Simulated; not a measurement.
# HfTe2 (model cell, started as fluorite): a soft mode frozen in, part 3 of 3

Which phase does HfTe2 (model cell, started as fluorite) fall into along its unstable mode, and how much energy does it gain?

DFT PBEsol, scalar-relativistic, plane waves, PAW; PAW set soft_1.

So far. Step 5 (Energy along the mode, all amplitudes (two of the runs …): The lowest of the steps tried is at 0.32 Å, 44.5 meV/atom below the parent; the bottom of the well need not coincide with a step. Step 7 (The new phase in its own primitive cell): The largest force component left is 0.043 meV/Å and the pressure is -0.001 GPa, within the tolerances set. The cell now holds 28.92 Å³/atom. The relaxed cell has a = 4.909, c = 7.200 Å (conventional setting).

The structure was built from a prototype and need not be the compound's stable phase.

## (8) Modes of the new phase, k-mesh 8×8×6

A relaxed structure may still be a saddle point, so its zone-centre modes are computed. No field response is asked, since the mesh shows no gap.

Input file input.yaml:

```yaml
crystal:
  lattice:
    - [4.9090731422, 0.0, 0.0]
    - [0.0, 4.9090731422, 0.0]
    - [0.0, 0.0, 7.1995072416]
  atoms:
    - { symbol: Hf, position: [0.5, 0.5, 0.5] }
    - { symbol: Hf, position: [0.0, 0.0, 0.0] }
    - { symbol: Te, position: [0.0, 0.5, 0.7067918075] }
    - { symbol: Te, position: [0.5, 0.0, 0.2932081925] }
    - { symbol: Te, position: [0.0, 0.5, 0.2067918075] }
    - { symbol: Te, position: [0.5, 0.0, 0.7932081925] }
kpoints:
  mp_grid: { grid: [8, 8, 6] }
hamiltonian:
  xc: pbesol
  pseudopotentials: { kind: paw, paw: { folder: soft_1 }, xc_functional: pbe }
scf:
  occupations: { method: methfessel_paxton, width: 0.2 }
output:
  eigenvalues: true
phonons:
  method: dfpt
```

Run with:

```bash
dft run input.yaml --threads 4 --pin off --max-ram 10240MiB --backend cpu --events-out ev --progress --plain --runs-dir out
```

Numbers of over 12 decimals in the logs are rounded to 6 here.

Output:

```text
zone centre: on kpoints.mp_grid the ground state, and the responses unless they are solved on pairs of k-points, stand on 100 of the mesh's 384 k-points, reduced under 4 symmetry operations, with k and −k counted as one. Each operation leaves every solved displacement unchanged or reverses it
[...]
Crystal: 6 atoms, lattice volume = 173.501 Å³
Basis set: ecut = 420 eV, 3421 PW (Γ), exchange–correlation on 72×72×100 points (8 copies of the dense FFT grid, shifted against one another)
Bands: 70, of which v1, the nominal top of the filled ones, is band 58 counted from 1 (57 counted from 0)
Symmetry: 16 space group operations
k-points: 100 of 384 (irreducible under 4 space group operations, time reversal used)
[...]
SCF iter   1: F=—  HF=-58811.671712 eV  |F-HF|=—  |Δ(HF+E_count)|=         —  Δρ=7.93e-2  dr2=2.78e1  ethr=3.10e-3  ⟨swp⟩=6.0  Hψ=24417  notcnv=0
[...]
SCF iter  13: F=-58806.873377 eV  HF=-58806.873377 eV  |F-HF|=7.28e-12  |Δ(HF+E_count)|=  4.37e-11  S|Δr|=    0.00e0  Δρ=6.19e-8  dr2=7.87e-12  ethr=1.00e-12  ⟨swp⟩=14.1  Hψ=39857  notcnv=0
SCF 1 converged in 13 iterations: F = -58806.873377 eV  dr2 = 7.87e-12
[...]
DFPT response loops at Γ: preconditioner auto → Kerker (q_TF=auto, 2.551 Å⁻¹) (partly filled bands, converged f_vac=0.068); β = 1.00, the filter's whole step (`scf.mixing.beta` (0.50) is not read by the response loops under this deck's `scf.mixing.preconditioner`; to damp them name `kerker` or `kerker_dos`, under which they read `scf.mixing.beta`, and type it under 1.00, their step now; both keys bind the ground state too); Broyden in place of MSR1
SCF converged after 13 iterations
[...]
Free energy (F): -58806.873377 eV
[...]
Internal energy: -58806.879893 eV  (E = F + TS)
E sigma→0 (E₀):  -58806.875006 eV
Entropy (-TS):   0.006517 eV (1.086 meV/atom)
Fermi energy:    11.659609 eV
[...]
--- Band table (eV; the first three rows and the last of 100) ---
  k-point 0: bands = [... 54 lower, 10.8751, 11.1309, 11.4002, 11.8291, 11.8291, 11.9843, 12.6602, 13.8035, ... 8 higher]
  k-point 1: bands = [... 54 lower, 10.1955, 11.2201, 11.2985, 11.8461, 11.8461, 12.0217, 12.6043, 13.0257, ... 8 higher]
  k-point 2: bands = [... 54 lower, 10.3168, 10.4535, 11.4807, 11.8711, 11.8711, 12.1285, 12.4027, 12.4618, ... 8 higher]
  k-point 99: bands = [... 54 lower, 10.3272, 10.3272, 11.5411, 11.5411, 12.8041, 12.8041, 13.3131, 13.3131, ... 8 higher]
--- Phonons (Γ-DFPT): 5 representative perturbations + reference, on 100 of 384 k-points (Σ response iterations 18) ---
  k mesh reduced under 4 symmetry operations, with k and −k counted as one. Each operation leaves every solved displacement unchanged or reverses it
  ASR residual: 1.827e-4 → 0.000e0 eV/Å²; symmetrization residual: 2.799e-5 eV/Å²
  ASR residual per site (eV/Å²): 1.33e-4 1.33e-4 1.83e-4 1.83e-4 1.83e-4 1.83e-4
  Γ frequencies (cm⁻¹): -31.39 -31.39 0.00 0.00 0.00 6.99 6.99 72.12 72.12 90.18 93.86 117.52 131.11 147.28 147.28 148.82 174.66 174.66
  non-analytic LO–TO correction: not included (Born effective charges unavailable; polar crystals: no LO–TO splitting at Γ)
```

The job ended after 4.9 min (4 threads of Arm Neoverse V1, shared host; peak memory 3.4 GiB; 19 min of CPU time).

Numbers from this step:

```
sum-rule residual before enforcement                    : 1.83e-4 eV/Å²
point group                                             : 4/mmm
highest optical mode at the zone centre (no LO-TO term) : 174.7 cm⁻¹
lowest optical zone-centre mode                         : -31.39 cm⁻¹
```

Patterns of degenerate modes are one choice out of their space. Modes at Γ, with each element's share of the kinetic energy (negative means imaginary):

```
mode  frequency (cm⁻¹)  symmetry  Hf %  Te %
   1             -31.4        Eu    20    80
   2             -31.4        Eu    20    80
   3               0.0  acoustic    41    59
   4               0.0  acoustic    41    59
   5               0.0  acoustic    41    59
   6               7.0        Eg    63    37
   7               7.0        Eg    63    37
   8              72.1        Eg    22    78
   9              72.1        Eg    22    78
  10              90.2       B1g    68    32
  11              93.9       A1g     0   100
  12             117.5       A2u    59    41
  13             131.1       B2u     0   100
  14             147.3        Eu    39    61
  15             147.3        Eu    39    61
  16             148.8       B1g    32    68
  17             174.7        Eg    15    85
  18             174.7        Eg    15    85
```

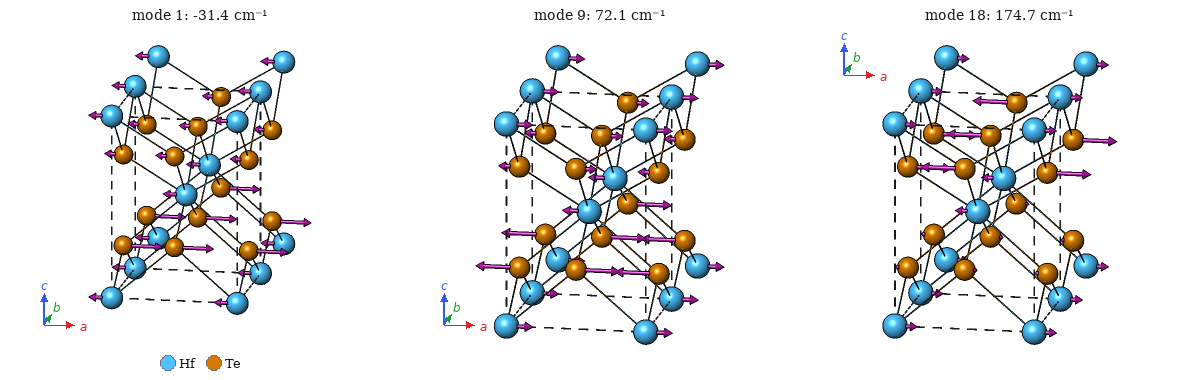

Displacement patterns of modes 1, 9 and 18 at Γ; arrows are exaggerated. 1×2×1 cells are drawn. Some periodic images of atoms are drawn too.

Before it was imposed, the acoustic sum rule was missed by 1.8e-4 eV/Å². Small misses are needed for a sound result but don't prove that mesh and cutoff are converged. The lowest optical mode is imaginary, 31.4i cm⁻¹, so the energy falls along it.

## (9) Summary of results

* unstable mode of the parent: q = (0, -0.5, -0.5), 108i cm⁻¹
* depth at the lowest point sampled: 44.5 meV/atom
* largest atomic shift at that point: 0.32 Å
* space group reached (within 0.01 Å): P4_2/nmc
* energy gained over the parent (first relaxation, on the mesh of the frozen mode): 52.8 meV/atom
* volume per atom, phase reached: 28.9 Å³
* lowest optical zone-centre mode, phase reached: -31.4 cm⁻¹
* highest optical mode at the zone centre (no LO-TO term), phase reached: 175 cm⁻¹

In words: Along this mode the structure falls into P4_2/nmc, 52.8 meV/atom below the parent. At the parent's cell the well is 44.53 meV/atom deep on the steps tried, with its lowest point at a shift of 0.32 Å. Relaxing atoms and cell changes the gain by +8.25 meV/atom against the lowest step (energies at zero smearing). The new phase still has an imaginary mode at the zone centre of its cell, so it is a saddle point on the way to a lower structure. Of the 2 patterns followed to their end from this parent, this one reaches the lowest energy. Each path keeps the symmetry of its pattern, so a lower phase may lie along a pattern not tried. With no gap, or one that is small against the smearing, the frequencies hang on the k mesh and the smearing, most of all near Kohn anomalies. A semilocal functional can close a gap that the real compound would have, so the metallic treatment may be an artefact of the level. Spin-orbit coupling is left out, which can matter for the heavy elements here. The PAW files were made for PBE and serve the other functionals too. The starting cell was built on a prototype and not taken from a measurement, so the phase need not exist.

[Logs are printed without paths, hosts, clocks, repeated set-up lines and the standing remarks that a program may print on its own settings, such as how far it seeks lower states.]

[Hosts, paths, dates, database ids (printed as entryN), source tags and the programs' standing remarks are cut or masked in the printed files.]
